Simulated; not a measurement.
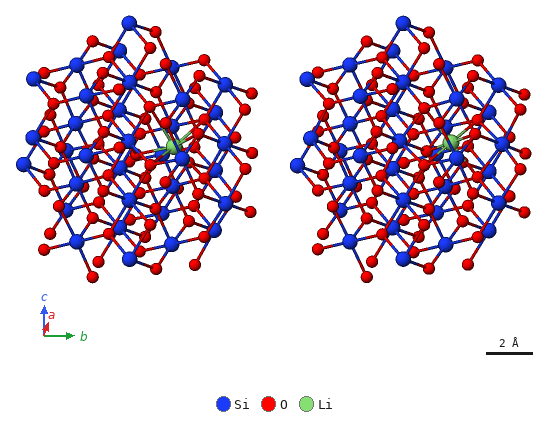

Two geometries of a defect cell of composition Si24O48Li, drawn at one scale. One is the start of a relaxation, the other its converged end. A ball-and-stick model of the atoms within 5.8 Å of the atom that moves most (axes of the cell of the calculation (origin shifted)), seen from a free direction.

Computed with DFT, PBEsol, PAW, plane waves. Set-up: plane-wave cutoff 420 eV; k-point mesh 1 × 1 × 1; mesh shifted by (0.25, 0.25, 0.25); collinear spin; atoms relaxed in a fixed cell; force threshold 0.03 eV/Å; at most 80 steps.

Q: Which one is relaxed?

A: The right one is the relaxed one. The atoms of the start lie slightly off their symmetric places, so part of the fall in energy undoes that. An O atom moves most: 0.90 Å along [1 1 0]. Largest moves by element: O 0.90 Å, Li 0.54 Å, Si 0.17 Å. The cell stays as it was. Some distances before and after: O–Si 2.174 → 3.035 Å, Li–O 2.501 → 3.044 Å, Li–Si 2.046 → 2.555 Å, Li–O 2.118 → 1.682 Å. Bond angles that change, for instance: O–Li–O 149.4° → 180.0°, O–Li–O 150.9° → 180.0°, O–Si–O 152.2° → 178.2°. After 8 geometry steps the energy has fallen by 9.124 eV per cell of the calculation. Largest force component: 12 eV/Å at the start, 0.026 eV/Å at the end. The run took 7.8 s on 1 × NVIDIA GB200 with 8 threads of Arm Neoverse-V2, peak memory 1.8 GiB.

Limits of the set-up: the periodic images lie only 8.0 Å apart, so the values are limited by the cell's size.
